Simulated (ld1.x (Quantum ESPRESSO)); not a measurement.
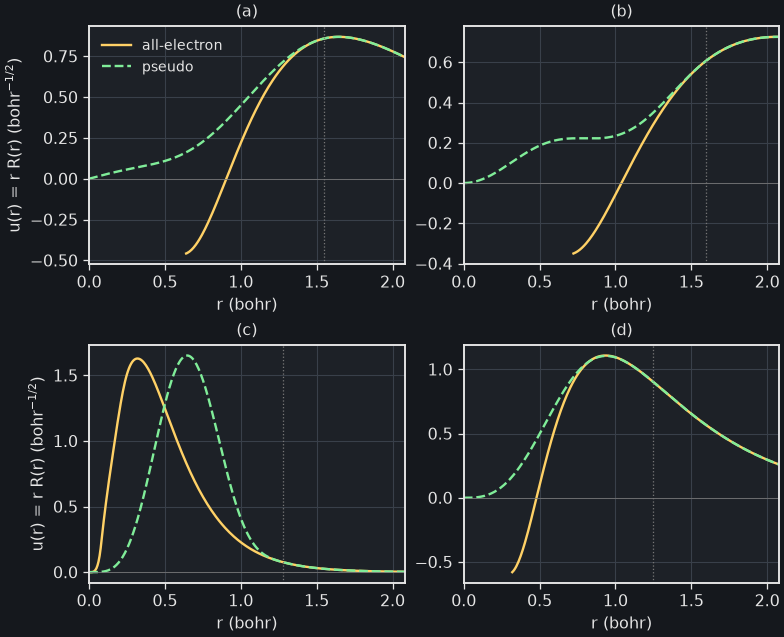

Partial waves u(r) = r R(r), all-electron (solid) and pseudo (dashed). Dotted lines mark the matching radii. The all-electron curves start outside the innermost oscillations, which aren't drawn.

ld1.x (Quantum ESPRESSO) 7.5, PBE, scalar-relativistic. The levels are (a) -21.88 eV, (b) -7.72 eV, (c) -216.66 eV, (d) -46.27 eV.

Question: Identify the atom and the shell in each panel.

Answer: Radon (Rn), core [Xe], valence 4f14 5d10 6s2 6p6 (neutral): (a) 6s, (b) 6p, (c) 4f, (d) 5d.

Question: Are the pseudo-waves norm-conserving?

Answer: Yes. The RRKJ scheme keeps the all-electron norm inside the radius.

The potential isn't sound: its ghost test gives ghost states below the valence levels: s at -124.1 eV, p at -27.0 eV.

Run time: the calculation behind this took 3.1 s of wall time on one thread (processor not recorded).
